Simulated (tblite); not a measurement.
Geometry relaxation, with input and output: C7H18N2Si (part 1 of 4)

- system: C7H18N2Si
- method: GFN2-xTB geometry optimisation, gas phase (tblite 0.8.0)

It belongs to a series of runs on one base structure; here: H on C replaced by cPr.

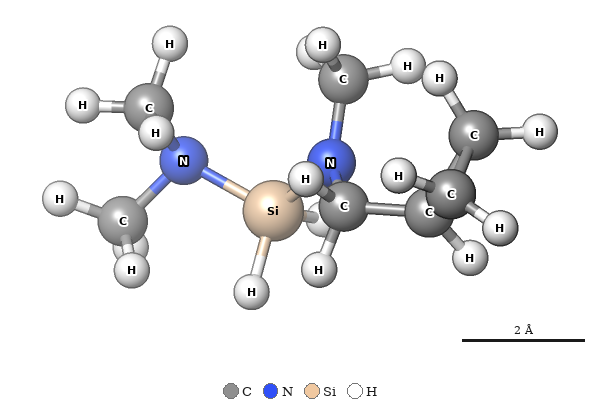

*The input geometry (ball-and-stick view, seen at a tilt).*

Summary

| quantity | value |
| --- | --- |
| outcome | converged |
| total energy | −864.3942 eV |
| hardware | 1 CPU thread, shared host |
| wall time | 3.3 s |
| peak memory | 0.19 GiB |

Input file
```
{"job": {"kind": "relax", "xc": "GFN2-xTB", "basis": "xTB"}, "charge": 0, "multiplicity": 1}
C      2.641500    -0.326400     1.005800
N      2.649300    -0.509500    -0.432900
C      3.657000     0.397200    -0.953400
Si     1.129900    -0.177200    -1.248100
N     -0.320000    -0.362800    -0.266400
C     -0.418600    -1.486000     0.555400
C     -1.113500     0.777200    -0.098300
C     -2.561300     0.602000    -0.388700
C     -3.325200    -0.400800     0.418900
C     -3.597800     1.102200     0.591500
H      1.999500     0.526600     1.325400
H      3.671400    -0.079600     1.306200
H      2.391100    -1.259700     1.575900
H      4.058800     0.062000    -1.934300
H      3.112900     1.390500    -1.078800
H      4.455400     0.611600    -0.212000
H      1.032200    -1.087400    -2.392500
H      1.191100     1.181500    -1.768300
H     -0.576700    -1.247800     1.630400
H     -1.246200    -2.126500     0.224400
H      0.479300    -2.179500     0.464500
H     -0.702700     1.588600    -0.768300
H     -1.001300     1.176900     0.967500
H     -2.881000     0.588400    -1.480800
H     -4.147500    -0.969700    -0.068300
H     -2.868800    -0.824200     1.322700
H     -4.561600     1.505600     0.220400
H     -3.168100     1.554100     1.496200
```

The first line tells a small driver script what to run in tblite; the rest is the geometry in Å.

Launched with:
```bash
OMP_NUM_THREADS=1 python <driver script> task.json out
```

Log
```
step      E/eV     max force
  0    -862.85421    3.553
  1    -863.29616    0.962
  2    -863.41391    0.802
  3    -863.50562    0.779
  4    -863.56670    0.585
  5    -863.62918    0.506
  6    -863.68034    0.497
  7    -863.72510    0.403
  8    -863.76296    0.390
  9    -863.79868    0.421
 10    -863.83365    0.361
 11    -863.86434    0.354
 12    -863.89006    0.354
 13    -863.91669    0.414
 14    -863.94531    0.333
 15    -863.96734    0.298
 16    -863.98036    0.267
 17    -863.98914    0.202
 18    -863.99721    0.202
 19    -864.00449    0.151
 20    -864.01095    0.185
 21    -864.01788    0.212
 22    -864.02659    0.230
 23    -864.03586    0.224
 24    -864.04331    0.182
 25    -864.04871    0.157
 26    -864.05373    0.157
 27    -864.05946    0.194
 28    -864.06504    0.174
 29    -864.06945    0.128
 30    -864.07308    0.129
 31    -864.07661    0.156
 32    -864.07994    0.155
 33    -864.08319    0.129
 34    -864.08694    0.101
 35    -864.09088    0.180
 36    -864.09657    0.258
 37    -864.10277    0.247
 38    -864.10795    0.177
 39    -864.11248    0.166
 40    -864.11743    0.190
 41    -864.12320    0.249
 42    -864.12991    0.259
 43    -864.13718    0.215
 44    -864.14475    0.206
 45    -864.15257    0.249
 46    -864.15912    0.240
 47    -864.16479    0.292
 48    -864.16996    0.210
 49    -864.17557    0.161
 50    -864.17872    0.167
 51    -864.18328    0.142
 52    -864.18666    0.139
 53    -864.19061    0.140
 54    -864.19451    0.150
 55    -864.19800    0.115
 56    -864.20095    0.105
 57    -864.20382    0.123
 58    -864.20692    0.131
 59    -864.20947    0.112
 60    -864.21144    0.111
 61    -864.21358    0.127
 62    -864.21576    0.124
 63    -864.21831    0.101
 64    -864.22123    0.106
 65    -864.22442    0.106
 66    -864.22758    0.112
 67    -864.23077    0.113
 68    -864.23431    0.104
 69    -864.23740    0.151
 70    -864.24000    0.214
 71    -864.24378    0.121
 72    -864.24740    0.099
 73    -864.24976    0.113
 74    -864.25287    0.117
 75    -864.25537    0.093
 76    -864.25782    0.089
 77    -864.26043    0.099
 78    -864.26332    0.161
 79    -864.26080    0.318
 80    -864.26748    0.103
 81    -864.26907    0.091
 82    -864.27252    0.099
 83    -864.27375    0.087
 84    -864.27626    0.077
 85    -864.27748    0.066
 86    -864.27865    0.068
 87    -864.27949    0.061
 88    -864.28015    0.065
 89    -864.28071    0.058
 90    -864.28128    0.053
 91    -864.28175    0.046
 92    -864.28205    0.047
 93    -864.28233    0.041
 94    -864.28265    0.036
 95    -864.28297    0.034
 96    -864.28326    0.033
 97    -864.28347    0.029
 98    -864.28366    0.029
 99    -864.28390    0.031
100    -864.28417    0.037
101    -864.28441    0.029
102    -864.28459    0.025
103    -864.28476    0.027
104    -864.28495    0.035
105    -864.28518    0.032
106    -864.28545    0.033
107    -864.28573    0.030
108    -864.28602    0.042
109    -864.28633    0.050
110    -864.28664    0.036
111    -864.28693    0.035
112    -864.28723    0.032
113    -864.28755    0.049
114    -864.28790    0.051
115    -864.28823    0.033
116    -864.28852    0.031
117    -864.28879    0.035
118    -864.28907    0.037
119    -864.28935    0.032
120    -864.28960    0.030
121    -864.28984    0.028
122    -864.29007    0.037
123    -864.29031    0.033
124    -864.29050    0.028
125    -864.29064    0.026
126    -864.29077    0.023
127    -864.29094    0.028
128    -864.29112    0.032
129    -864.29129    0.028
130    -864.29146    0.029
131    -864.29169    0.038
132    -864.29205    0.049
133    -864.29256    0.054
134    -864.29316    0.046
135    -864.29368    0.046
136    -864.29419    0.052
137    -864.29476    0.056
138    -864.29562    0.060
139    -864.29659    0.078
140    -864.29770    0.079
141    -864.29897    0.077
142    -864.30045    0.093
143    -864.30120    0.081
144    -864.30266    0.051
145    -864.30339    0.048
146    -864.30425    0.080
147    -864.30510    0.070
148    -864.30637    0.064
149    -864.30745    0.081
150    -864.30865    0.092
151    -864.30988    0.071
152    -864.31086    0.053
153    -864.31147    0.055
154    -864.31178    0.093
155    -864.31262    0.098
156    -864.31343    0.063
157    -864.31474    0.071
158    -864.31562    0.072
159    -864.31648    0.059
160    -864.31726    0.045
161    -864.31780    0.052
162    -864.31833    0.056
163    -864.31908    0.065
164    -864.32012    0.068
165    -864.32148    0.079
166    -864.32307    0.079
167    -864.32472    0.084
168    -864.32590    0.083
169    -864.32711    0.098
170    -864.32805    0.082
171    -864.32906    0.066
172    -864.33012    0.054
173    -864.33086    0.057
174    -864.33155    0.050
175    -864.33219    0.050
176    -864.33279    0.052
177    -864.33332    0.052
178    -864.33372    0.040
179    -864.33408    0.036
180    -864.33443    0.036
181    -864.33477    0.041
182    -864.33511    0.041
183    -864.33545    0.034
184    -864.33581    0.035
185    -864.33616    0.036
186    -864.33652    0.039
187    -864.33694    0.044
188    -864.33750    0.053
189    -864.33821    0.061
190    -864.33891    0.055
191    -864.33946    0.058
192    -864.33995    0.052
193    -864.34049    0.051
194    -864.34116    0.046
195    -864.34169    0.047
196    -864.34224    0.053
197    -864.34279    0.050
198    -864.34341    0.063
199    -864.34398    0.054
200    -864.34449    0.039
201    -864.34500    0.041
202    -864.34555    0.060
203    -864.34612    0.057
204    -864.34665    0.049
205    -864.34717    0.051
206    -864.34775    0.049
207    -864.34848    0.055
208    -864.34914    0.056
209    -864.34971    0.043
210    -864.35017    0.048
211    -864.35064    0.051
212    -864.35114    0.051
213    -864.35168    0.057
214    -864.35217    0.052
215    -864.35263    0.053
216    -864.35310    0.053
217    -864.35355    0.043
218    -864.35391    0.044
219    -864.35426    0.042
220    -864.35470    0.046
221    -864.35518    0.047
222    -864.35569    0.043
223    -864.35626    0.061
224    -864.35704    0.085
225    -864.35820    0.085
226    -864.35986    0.092
227    -864.36191    0.098
228    -864.36409    0.110
229    -864.36582    0.140
230    -864.36778    0.112
231    -864.37015    0.118
232    -864.37282    0.098
233    -864.37496    0.104
234    -864.37724    0.110
235    -864.38014    0.097
236    -864.38079    0.179
237    -864.38249    0.122
238    -864.38323    0.081
239    -864.38400    0.046
240    -864.38451    0.039
241    -864.38547    0.050
242    -864.38625    0.056
243    -864.38705    0.050
244    -864.38787    0.047
245    -864.38861    0.047
246    -864.38922    0.051
247    -864.38977    0.052
248    -864.39034    0.047
249    -864.39081    0.036
250    -864.39113    0.030
251    -864.39138    0.033
252    -864.39164    0.035
253    -864.39189    0.029
254    -864.39211    0.034
255    -864.39232    0.032
256    -864.39253    0.031
257    -864.39274    0.033
258    -864.39291    0.025
259    -864.39303    0.018
260    -864.39311    0.019
261    -864.39318    0.025
262    -864.39327    0.028
263    -864.39337    0.024
264    -864.39346    0.018
265    -864.39354    0.019
266    -864.39361    0.018
267    -864.39371    0.020
268    -864.39382    0.020
269    -864.39393    0.018
270    -864.39402    0.014
271    -864.39408    0.015
272    -864.39413    0.012
273    -864.39415    0.011
274    -864.39418    0.009
```

Trajectory as extended XYZ (Å, eV, eV/Å), 29 of the 275 frames kept, from step=0 to step=274
```
28
Properties=species:S:1:pos:R:3:forces:R:3 step=0 energy=-862.85421
C     2.6415   -0.3264    1.0058    0.0780  -0.2860   1.0590
N     2.6493   -0.5095   -0.4329    0.0400   0.2550   0.3150
C     3.6570    0.3972   -0.9534   -0.2910   1.4500  -0.5120
Si    1.1299   -0.1772   -1.2481   -0.8500  -1.0560   0.1320
N    -0.3200   -0.3628   -0.2664    2.8720   0.4470  -2.0440
C    -0.4186   -1.4860    0.5554    0.0880  -2.1100   0.8560
C    -1.1135    0.7772   -0.0983    0.1400   2.1580   0.8620
C    -2.5613    0.6020   -0.3887   -1.5090  -0.5400  -1.2030
C    -3.3252   -0.4008    0.4189   -1.1510   0.6820   0.7920
C    -3.5978    1.1022    0.5915    0.0330  -0.4720  -0.4000
H     1.9995    0.5266    1.3254    0.2440  -0.6210   0.0740
H     3.6714   -0.0796    1.3062   -0.3480  -0.1350   0.2170
H     2.3911   -1.2597    1.5759   -0.1950   0.7700  -0.6610
H     4.0588    0.0620   -1.9343   -0.2910   0.2210   0.7700
H     3.1129    1.3905   -1.0788    1.3120  -0.5640  -0.2980
H     4.4554    0.6116   -0.2120   -0.1970  -0.5360  -0.7850
H     1.0322   -1.0874   -2.3925    0.1240  -0.1310   0.0510
H     1.1911    1.1815   -1.7683   -0.2710   0.2630  -0.0180
H    -0.5767   -1.2478    1.6304    0.1950  -0.0070  -0.4110
H    -1.2462   -2.1265    0.2244   -0.2460  -0.0120   0.1650
H     0.4793   -2.1795    0.4645   -0.7760   1.1330   0.1470
H    -0.7027    1.5886   -0.7683   -0.4720  -0.6730   0.6440
H    -1.0013    1.1769    0.9675   -0.2300  -0.3110  -0.7110
H    -2.8810    0.5884   -1.4808    0.6910   0.2210   1.3210
H    -4.1475   -0.9697   -0.0683    0.9560   0.2840   0.5400
H    -2.8688   -0.8242    1.3227   -0.3060  -0.1380  -0.7980
H    -4.5616    1.5056    0.2204    0.9440  -0.1940   0.3940
H    -3.1681    1.5541    1.4962   -0.5840  -0.1010  -0.4990
28
Properties=species:S:1:pos:R:3:forces:R:3 step=10 energy=-863.83365
C     2.6298   -0.3024    1.0617    0.0200   0.0740  -0.2040
N     2.6469   -0.3109   -0.4007   -0.0820   0.1180   0.0520
C     3.7059    0.4928   -0.9991   -0.1250  -0.2760   0.1420
Si    1.1516   -0.2408   -1.3091    0.1480   0.2510   0.1590
N    -0.2200   -0.3336   -0.2853   -0.0960   0.0330   0.0560
C    -0.4233   -1.5025    0.5367   -0.0800   0.1980  -0.1460
C    -1.1117    0.7869   -0.0454   -0.0500  -0.2540  -0.0630
C    -2.5770    0.5429   -0.3634    0.0720  -0.0680   0.1580
C    -3.3957   -0.3952    0.4723   -0.1860   0.2440   0.1800
C    -3.6102    1.0932    0.5844    0.0550  -0.0030  -0.1010
H     1.9906    0.4867    1.4749    0.0270  -0.0320  -0.0130
H     3.6400   -0.1443    1.4442   -0.0140  -0.0340  -0.0740
H     2.2795   -1.2622    1.4504   -0.0070   0.0880  -0.1670
H     3.9839    0.0391   -1.9542    0.0140   0.0900   0.1270
H     3.3859    1.5252   -1.1931    0.1380  -0.0630   0.0600
H     4.5678    0.5064   -0.3307    0.0380  -0.0090  -0.1740
H     1.1444   -1.2269   -2.4077    0.1000   0.0360   0.2760
H     1.0519    1.1371   -1.8023   -0.0700   0.0300  -0.2830
H    -0.5753   -1.2127    1.5821    0.0610  -0.0510   0.0080
H    -1.2910   -2.0756    0.2034   -0.0380  -0.0740  -0.0170
H     0.4553   -2.1349    0.4612   -0.0250  -0.0680   0.0440
H    -0.7863    1.6027   -0.6910    0.1040   0.0750   0.1640
H    -1.0356    1.1047    1.0047    0.0700  -0.0540   0.0090
H    -2.7885    0.5854   -1.4258   -0.0730  -0.0690   0.0630
H    -4.1604   -0.9979   -0.0060    0.1150   0.1430   0.0330
H    -2.9157   -0.8978    1.3032   -0.1460   0.1520  -0.0840
H    -4.5061    1.5474    0.1741    0.1000  -0.2110   0.0310
H    -3.2576    1.6146    1.4747   -0.0690  -0.2670  -0.2330
28
Properties=species:S:1:pos:R:3:forces:R:3 step=20 energy=-864.01095
C     2.6220   -0.2578    1.0537    0.0060   0.0530  -0.0420
N     2.6259   -0.0923   -0.3853   -0.0980   0.0030  -0.0070
C     3.7790    0.5115   -1.0114   -0.0710  -0.0810   0.0580
Si    1.1632   -0.1336   -1.3028   -0.0950  -0.0270   0.0180
N    -0.2184   -0.3273   -0.3031   -0.0740   0.0290  -0.0180
C    -0.4376   -1.5067    0.4970    0.0190   0.0850  -0.0380
C    -1.1133    0.7624    0.0128   -0.0130  -0.0480   0.0170
C    -2.5705    0.5073   -0.3289    0.0380  -0.0830   0.0460
C    -3.4402   -0.3854    0.5100   -0.0310   0.0390   0.0240
C    -3.6335    1.0952    0.5533    0.0520   0.0960  -0.0890
H     2.0071    0.4937    1.5598    0.0830   0.0590   0.0240
H     3.6370   -0.2008    1.4468   -0.0050   0.0090  -0.0280
H     2.2096   -1.2383    1.3056    0.1080   0.0660   0.0080
H     3.9388    0.0189   -1.9725    0.0360   0.0960  -0.0050
H     3.6218    1.5826   -1.1971    0.1630  -0.0720   0.0510
H     4.6729    0.3728   -0.4020   -0.0520   0.0410  -0.0020
H     1.2847   -1.2816   -2.2079   -0.0470  -0.0500  -0.0670
H     0.9244    1.1205   -2.0397    0.0430  -0.1020   0.0490
H    -0.5692   -1.2205    1.5479    0.0150  -0.0740   0.0080
H    -1.3318   -2.0522    0.1747    0.0900   0.0180  -0.0230
H     0.4222   -2.1683    0.4300   -0.0710  -0.0290  -0.0980
H    -0.7836    1.6416   -0.5468   -0.0200  -0.0280   0.0730
H    -1.0346    0.9945    1.0873   -0.0510  -0.0140  -0.0030
H    -2.7659    0.4894   -1.3962    0.0470   0.0080   0.0630
H    -4.1913   -0.9749    0.0066    0.0260  -0.0610  -0.0030
H    -3.0267   -0.8603    1.3848    0.0110  -0.0030   0.0050
H    -4.5093    1.5240    0.0959   -0.0700   0.0290  -0.0110
H    -3.3039    1.6129    1.4418   -0.0390   0.0440  -0.0110
28
Properties=species:S:1:pos:R:3:forces:R:3 step=29 energy=-864.06945
C     2.6443   -0.1901    1.0410    0.0260   0.0120  -0.0420
N     2.5911    0.0467   -0.3870    0.0160  -0.0230  -0.0130
C     3.8090    0.5118   -1.0055    0.0070   0.0150   0.0280
Si    1.1432   -0.1355   -1.3094   -0.0360   0.0520   0.0640
N    -0.2333   -0.3229   -0.2981   -0.0350   0.0390  -0.0040
C    -0.4485   -1.5358    0.4499    0.0600   0.0480  -0.0460
C    -1.1295    0.7450    0.0805   -0.0020  -0.0040   0.0080
C    -2.5775    0.4932   -0.2985    0.0560  -0.0760  -0.0030
C    -3.4765   -0.3629    0.5444    0.0160  -0.0120  -0.0150
C    -3.6750    1.1198    0.5129    0.0920   0.0210  -0.0640
H     2.0941    0.5672    1.6109    0.0200  -0.0400  -0.0410
H     3.6823   -0.1794    1.3731   -0.0150   0.0130   0.0640
H     2.2309   -1.1733    1.2758   -0.0280   0.0860   0.0530
H     3.9325    0.0559   -1.9889   -0.0570   0.0260   0.0190
H     3.8244    1.6004   -1.1316   -0.0610   0.0240  -0.0130
H     4.6672    0.2424   -0.3900    0.0580  -0.0610  -0.0570
H     1.2679   -1.3400   -2.1471   -0.0400  -0.0250   0.0050
H     0.8964    1.0452   -2.1430   -0.0030   0.0200   0.0430
H    -0.5212   -1.3046    1.5211   -0.0510  -0.1080  -0.0470
H    -1.3617   -2.0495    0.1273    0.0560   0.0570   0.0720
H     0.3933   -2.2053    0.3020   -0.0240  -0.0780  -0.0360
H    -0.8024    1.6650   -0.4087    0.0470  -0.0310  -0.0100
H    -1.0731    0.9057    1.1691    0.0030  -0.0220   0.0040
H    -2.7172    0.4183   -1.3706   -0.0260   0.0410   0.0110
H    -4.1850   -0.9923    0.0274   -0.0560   0.0040   0.0440
H    -3.0910   -0.8025    1.4512    0.0150   0.0240   0.0050
H    -4.5415    1.5327    0.0176    0.0500  -0.0340  -0.0080
H    -3.3640    1.6721    1.3884   -0.0880   0.0340  -0.0190
```

Hardware: one thread of Arm Neoverse V1. The machine was shared with other jobs.
